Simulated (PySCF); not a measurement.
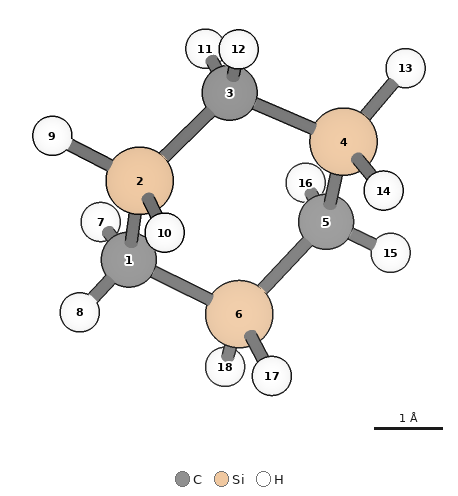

*The structure (ball-and-stick view, seen at a tilt; atoms are numbered from 1 in the order of the input).*

Bond lengths as drawn: C–H 1.09 Å, C–Si 1.90 Å and H–Si 1.47 Å.

C₃H₁₂Si₃: NMR shielding calculation

System: C₃H₁₂Si₃, SMILES C1[SiH2]C[SiH2]C[SiH2]1.
Method: GIAO KT3/pcSseg-1 NMR shielding, non-relativistic, gas phase (PySCF 2.14.0).

The geometry comes from this level: GFN2-xTB. It belongs to a series of runs on one base structure; here: KT3/pcSseg-1; guess sap. Figures and captions count atoms from 1; the log counts them from 0 in places.

## Log
```
final grid: 133872 points
cycle   1  E = -985.1358977073  dE =  1.067e+01  |g| = 5.401e+00  |ddm| = 4.755e+01
cycle   2  E = -969.8049004035  dE =  1.533e+01  |g| = 8.858e+00  |ddm| = 4.909e+01
cycle   3  E = -997.2136498100  dE = -2.741e+01  |g| = 2.199e+00  |ddm| = 1.212e+01
cycle   4  E = -998.7853138333  dE = -1.572e+00  |g| = 6.853e-01  |ddm| = 3.459e+00
cycle   5  E = -998.8639639398  dE = -7.865e-02  |g| = 4.201e-01  |ddm| = 1.178e+00
cycle   6  E = -998.9120641320  dE = -4.810e-02  |g| = 1.255e-01  |ddm| = 6.291e-01
cycle   7  E = -998.9164255113  dE = -4.361e-03  |g| = 5.015e-02  |ddm| = 2.000e-01
cycle   8  E = -998.9170431036  dE = -6.176e-04  |g| = 1.970e-02  |ddm| = 6.693e-02
cycle   9  E = -998.9171553284  dE = -1.122e-04  |g| = 2.392e-03  |ddm| = 2.550e-02
cycle  10  E = -998.9171569067  dE = -1.578e-06  |g| = 7.861e-04  |ddm| = 3.746e-03
cycle  11  E = -998.9171570962  dE = -1.895e-07  |g| = 1.576e-04  |ddm| = 1.297e-03
cycle  12  E = -998.9171571037  dE = -7.521e-09  |g| = 2.570e-05  |ddm| = 2.615e-04
cycle  13  E = -998.9171571040  dE = -2.583e-10  |g| = 5.259e-06  |ddm| = 5.285e-05
converged SCF energy = -998.9171571040

GIAO shielding tensors (ppm)
atom      isotropic    diamagn.    paramagn.     s11        s22        s33       span
  0 C      191.748     256.935     -65.188    184.470    188.110    202.663     18.193
  1 Si     405.189     882.837    -477.648    375.888    396.267    443.413     67.525
  2 C      191.716     256.928     -65.212    184.496    188.082    202.568     18.072
  3 Si     405.134     882.847    -477.712    375.970    396.488    442.945     66.975
  4 C      191.697     256.934     -65.237    184.497    188.055    202.538     18.042
  5 Si     405.213     882.845    -477.631    375.855    396.426    443.360     67.505
  6 H       31.850      32.780      -0.930     28.288     28.855     38.407     10.118
  7 H       31.953      30.218       1.735     26.814     28.458     40.588     13.774
  8 H       27.108      29.231      -2.123     23.133     25.095     33.095      9.962
  9 H       27.497      30.253      -2.756     24.725     25.466     32.300      7.575
 10 H       31.849      32.779      -0.930     28.288     28.856     38.404     10.116
 11 H       31.954      30.224       1.729     26.813     28.465     40.583     13.770
 12 H       27.102      29.229      -2.127     23.129     25.087     33.090      9.962
 13 H       27.495      30.260      -2.765     24.729     25.465     32.291      7.562
 14 H       31.953      30.230       1.723     26.815     28.470     40.575     13.760
 15 H       31.846      32.773      -0.928     28.279     28.857     38.401     10.122
 16 H       27.498      30.257      -2.758     24.723     25.470     32.302      7.579
 17 H       27.109      29.235      -2.126     23.132     25.097     33.097      9.964
```

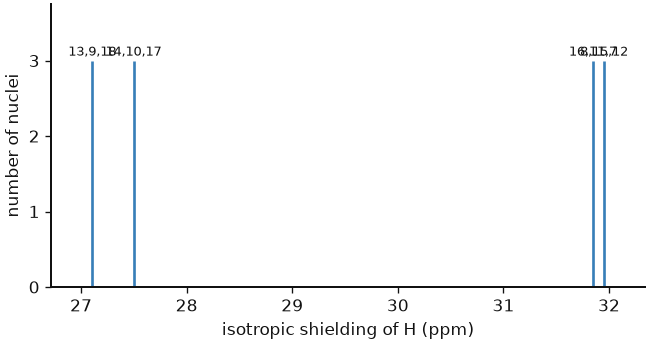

*Isotropic shieldings of the hydrogen nuclei in this fixed geometry, labelled by atom number; shielding grows to the right, so chemical shift grows to the left.*

The least shielded is H13 (27.1 ppm), the most shielded H12 (32.0 ppm).

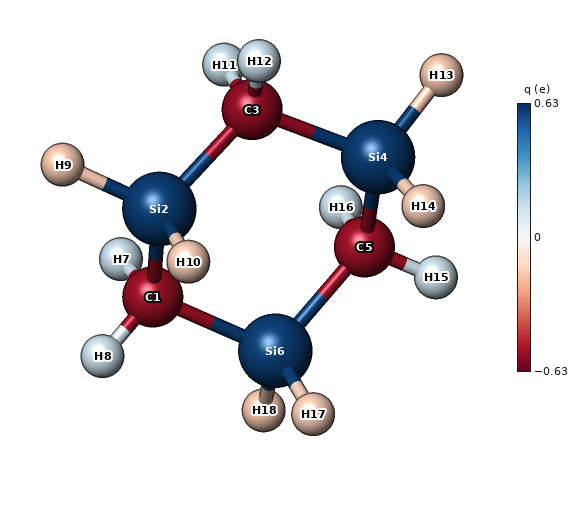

*ESP-fitted charges, as the colour of each atom (ball-and-stick view, seen at a tilt; atoms are numbered from 1 in the order of the input).*

By element: C −0.55 to −0.53, Si +0.59 to +0.60 and H −0.16 to +0.14 e.

This output came from the following input.

## The input
```
{"job": {"kind": "nmr", "xc": "KT3", "basis": "pcSseg-1", "pop": true, "scf": {"guess": "sap"}}, "charge": 0, "multiplicity": 1}
C     -0.725809     1.329542    -0.993229
Si     1.073516     1.466687    -0.399456
C      1.778976    -0.282565    -0.170665
Si     0.750633    -1.399129     0.971594
C     -1.038448    -1.443607     0.334270
Si    -1.838223     0.266393     0.120757
H     -0.734795     0.914220    -2.001160
H     -1.152790     2.327475    -1.077923
H      1.874845     2.203131    -1.393566
H      1.127877     2.203860     0.870636
H      1.865911    -0.759087    -1.147434
H      2.793604    -0.210707     0.217511
H      1.312490    -2.762159     0.981455
H      0.782313    -0.874354     2.344047
H     -1.644515    -2.039248     1.014916
H     -1.060995    -1.966482    -0.622253
H     -2.002457     0.911658     1.430679
H     -3.170893     0.120690    -0.491835
```

The first line tells a small driver script what to run in PySCF; the rest is the geometry in Å.

Launched with:
```bash
OMP_NUM_THREADS=1 python <driver script> task.json out
```

## Summary

| quantity | value |
| --- | --- |
| outcome | converged |
| total energy | −998.917157 hartree |
| HOMO | −7.08 eV |
| LUMO | −0.17 eV |
| dipole moment | 0.86 D |
| isotropic shielding, C | 191.7 to 191.7 ppm |
| isotropic shielding, Si | 405.1 to 405.2 ppm |
| isotropic shielding, H | 27.1 to 32.0 ppm |
| hardware | 1 CPU thread, shared host |
| wall time | 60 s |
| peak memory | 0.73 GiB |

## Notes

Settings noted for this run: KT3/pcSseg-1; guess sap.

Hardware: one thread of Arm Neoverse N1. The machine was shared with other jobs.
